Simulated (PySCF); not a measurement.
# C5H11N+ (doublet): open-shell or spin-flip excitations

Wanted: open-shell or spin-flip excitations for C5H11N+ (doublet) (`C[N+](C)C1CC1`).

Computed with PySCF 2.14.0 and routines of our own; the level stands in each step. Atoms count from 0.

## 1. The system as given

17 atoms, charge 1, multiplicity 2; geometry from: GFN2-xTB.

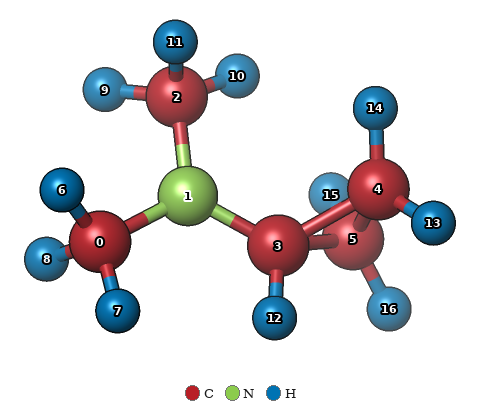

The starting geometry (carbon red, nitrogen green, hydrogen blue).

## 2. Open-shell or spin-flip excitations: unrestricted TDA PBE0/def2-SVPD

Job settings and geometry (Å):

```
{"job": {"kind": "uabs", "xc": "PBE0", "basis": "def2-SVPD", "nstates": 10, "tda": true}, "charge": 1, "multiplicity": 2}
C     -1.601070    -1.088765     0.656751
N     -0.629815    -0.208441     0.097860
C     -1.123461     0.836067    -0.737602
C      0.704184    -0.358773     0.397085
C      1.663815     0.838533     0.428766
C      1.805658    -0.143166    -0.659987
H     -2.425384    -0.517124     1.092424
H     -1.168012    -1.731643     1.419875
H     -2.035155    -1.723520    -0.124954
H     -1.939700     0.461928    -1.358778
H     -0.347531     1.251037    -1.376174
H     -1.534631     1.651066    -0.128308
H      0.894522    -1.150698     1.110551
H      2.375260     0.829057     1.240945
H      1.250250     1.812342     0.216079
H      1.491517     0.113889    -1.660148
H      2.612555    -0.859759    -0.624296
```

Level: unrestricted TDA PBE0/def2-SVPD, vertical, gas phase, core orbitals frozen in the response.

The run is started by

```
$ OMP_NUM_THREADS=1 python excited_run.py task.json out
```

One launch serves the whole session: the jobs run in the order shown.

The program printed:

```text
coarse grid: 13312 points
cycle   1  E = -251.0510600971  dE =  9.979e-01  |g| = 2.677e-01  |ddm| = 4.359e+00
cycle   2  E = -251.0160640209  dE =  3.500e-02  |g| = 3.984e-01  |ddm| = 1.058e+00
cycle   3  E = -251.0871423902  dE = -7.108e-02  |g| = 4.302e-02  |ddm| = 5.632e-01
cycle   4  E = -251.0877685098  dE = -6.261e-04  |g| = 2.531e-02  |ddm| = 1.054e-01
cycle   5  E = -251.0881172927  dE = -3.488e-04  |g| = 7.509e-03  |ddm| = 4.641e-02
cycle   6  E = -251.0881521697  dE = -3.488e-05  |g| = 2.729e-03  |ddm| = 1.717e-02
cycle   7  E = -251.0881583258  dE = -6.156e-06  |g| = 1.153e-03  |ddm| = 8.280e-03
final grid: 126128 points
cycle   8  E = -251.1222928355  dE = -6.892e-05  |g| = 6.360e-03  |ddm| = 1.304e-01
cycle   9  E = -251.1222910195  dE =  1.816e-06  |g| = 6.724e-03  |ddm| = 2.124e-02
cycle  10  E = -251.1223145365  dE = -2.352e-05  |g| = 5.553e-04  |ddm| = 9.288e-03
cycle  11  E = -251.1223146715  dE = -1.350e-07  |g| = 2.643e-04  |ddm| = 1.389e-03
cycle  12  E = -251.1223147042  dE = -3.278e-08  |g| = 7.785e-05  |ddm| = 5.074e-04
cycle  13  E = -251.1223147078  dE = -3.584e-09  |g| = 4.546e-05  |ddm| = 1.929e-04
cycle  14  E = -251.1223147090  dE = -1.201e-09  |g| = 1.249e-05  |ddm| = 9.388e-05
cycle  15  E = -251.1223147092  dE = -1.556e-10  |g| = 4.976e-06  |ddm| = 4.778e-05
converged SCF energy = -251.1223147092

Static polarisability (au): isotropic 65.873, principal 52.779 58.790 86.050

<S^2> of the reference = 0.7559 (exact 0.7500)

Excitations
state   eV       nm        f      <S^2>   main configurations
  1   3.8556    321.6   0.00255   0.777   Hb->Lb 0.98
  2   4.5844    270.4   0.24326   0.762   H-1b->Lb 0.95
  3   5.1454    241.0   0.00503   0.775   H-2b->Lb 0.99
  4   5.7451    215.8   0.00252   0.762   H-3b->Lb 0.91
  5   5.9790    207.4   0.00076   0.763   H-5b->Lb 0.75, H-4b->Lb 0.17
  6   6.3409    195.5   0.06994   0.767   H-4b->Lb 0.80, H-5b->Lb 0.19
  7   6.6174    187.4   0.00184   0.769   H-6b->Lb 0.98
  8   7.3771    168.1   0.00873   0.813   Ha->La 0.94
  9   7.4792    165.8   0.00137   0.770   H-7b->Lb 0.92
 10   7.7421    160.1   0.00465   0.834   Ha->L+1a 0.92
```

Run time: 52 s. Hardware: 1 thread of Arm Neoverse V2, shared host; peak memory 0.71 GiB.

From this job:

```tsv
quantity	value
⟨S²⟩	0.756
```

Löwdin spin populations:

C0 0.02; N1 0.55; C2 0.02; C3 0.07; C4 0.09; C5 0.11; H6 0.02; H7 0.00; H8 0.03; H9 0.01; H10 0.00; H11 0.03; H12 0.00; H13 0.01; H14 0.00; H15 0.00; H16 0.01

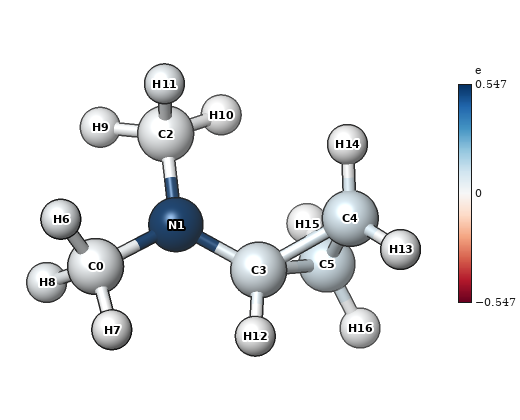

Löwdin spin populations, as colours on the atoms.

With diffuse functions Löwdin's scheme smears the spin, so small populations can have the wrong sign.

## 3. Open-shell or spin-flip excitations: unrestricted TDA PBE0/def2-SVPD in methanol

Settings changed since step 2:

```diff
@@ -1,2 +1,2 @@
-{"job": {"kind": "uabs", "xc": "PBE0", "basis": "def2-SVPD", "nstates": 10, "tda": true}, "charge": 1, "multiplicity": 2}
+{"job": {"kind": "uabs", "xc": "PBE0", "basis": "def2-SVPD", "nstates": 10, "tda": true, "solvent": "methanol", "pol": false}, "charge": 1, "multiplicity": 2}
 C     -1.601070    -1.088765     0.656751
```

Method: unrestricted TDA PBE0/def2-SVPD, vertical, IEF-PCM methanol (non-equilibrium linear response), core orbitals frozen in the response.

The program printed:

```text
coarse grid: 13312 points
cycle   1  E = -251.1404265057  dE =  9.090e-01  |g| = 2.545e-01  |ddm| = 4.351e+00
cycle   2  E = -251.1169741550  dE =  2.345e-02  |g| = 3.555e-01  |ddm| = 9.883e-01
cycle   3  E = -251.1726555501  dE = -5.568e-02  |g| = 3.950e-02  |ddm| = 4.820e-01
cycle   4  E = -251.1732191463  dE = -5.636e-04  |g| = 2.255e-02  |ddm| = 9.440e-02
cycle   5  E = -251.1735089452  dE = -2.898e-04  |g| = 6.941e-03  |ddm| = 4.204e-02
cycle   6  E = -251.1735427893  dE = -3.384e-05  |g| = 2.462e-03  |ddm| = 1.677e-02
cycle   7  E = -251.1735482270  dE = -5.438e-06  |g| = 1.065e-03  |ddm| = 7.960e-03
final grid: 126128 points
cycle   8  E = -251.2076454770  dE = -6.904e-05  |g| = 6.223e-03  |ddm| = 1.252e-01
cycle   9  E = -251.2076447968  dE =  6.802e-07  |g| = 6.435e-03  |ddm| = 2.227e-02
cycle  10  E = -251.2076662944  dE = -2.150e-05  |g| = 4.774e-04  |ddm| = 9.073e-03
cycle  11  E = -251.2076663895  dE = -9.507e-08  |g| = 2.543e-04  |ddm| = 1.224e-03
cycle  12  E = -251.2076664201  dE = -3.066e-08  |g| = 6.367e-05  |ddm| = 4.644e-04
cycle  13  E = -251.2076664228  dE = -2.675e-09  |g| = 3.756e-05  |ddm| = 1.739e-04
cycle  14  E = -251.2076664237  dE = -8.866e-10  |g| = 1.105e-05  |ddm| = 7.845e-05
converged SCF energy = -251.2076664237

<S^2> of the reference = 0.7560 (exact 0.7500)

Excitations
state   eV       nm        f      <S^2>   main configurations
  1   3.9874    310.9   0.00310   0.778   Hb->Lb 0.97
  2   4.5252    274.0   0.26939   0.763   H-1b->Lb 0.95
  3   5.2823    234.7   0.00600   0.776   H-2b->Lb 0.99
  4   5.6827    218.2   0.00280   0.763   H-3b->Lb 0.94
  5   5.9283    209.1   0.00105   0.763   H-5b->Lb 0.81, H-4b->Lb 0.13
  6   6.2348    198.9   0.08265   0.767   H-4b->Lb 0.85, H-5b->Lb 0.14
  7   6.6229    187.2   0.00221   0.770   H-6b->Lb 0.97
  8   7.1692    172.9   0.00886   0.817   Ha->La 0.96
  9   7.5188    164.9   0.00233   0.775   H-7b->Lb 0.82
 10   7.5582    164.0   0.00381   0.835   Ha->L+1a 0.83
```

Run time: 41 s. Hardware: 1 thread of Arm Neoverse V2, shared host; peak memory 0.85 GiB.

Key values:

```tsv
quantity	value
⟨S²⟩	0.756
```

## 4. Open-shell or spin-flip excitations: HF/def2-SVPP+

Settings changed since step 3:

```diff
@@ -1,2 +1,2 @@
-{"job": {"kind": "uabs", "xc": "PBE0", "basis": "def2-SVPD", "nstates": 10, "tda": true, "solvent": "methanol", "pol": false}, "charge": 1, "multiplicity": 2}
+{"job": {"kind": "uabs", "xc": "HF", "basis": "def2-SVPP+", "nstates": 25, "tda": true, "scf": {"level_shift": 0.9, "max_cycle": 75}}, "charge": 1, "multiplicity": 2}
 C     -1.601070    -1.088765     0.656751
```

Level: HF/def2-SVPP+.

The program printed:

```text
KeyError: 'Basis set def2-SVPP+ does not exist'
```

It took 0.01 s on 1 thread of Arm Neoverse V2, shared host.

**What went wrong.** The input was refused with the message shown. Cure: check the setting that the message names.

## 5. Results

| quantity | value |
| --- | --- |
| lowest and brightest state of nearly pure spin, of 10 (step 2, unrestricted TDA PBE0/def2-SVPD) | 3.86 eV; 4.58 eV, f = 0.243 |
| lowest and brightest state of nearly pure spin, of 10 (step 3, unrestricted TDA PBE0/def2-SVPD in methanol) | 3.99 eV; 4.53 eV, f = 0.269 |
| runs | 1 failed, 0 ended on unsound input |

What this shows: The lowest state of nearly pure spin runs from 3.86 to 3.99 eV over the runs.
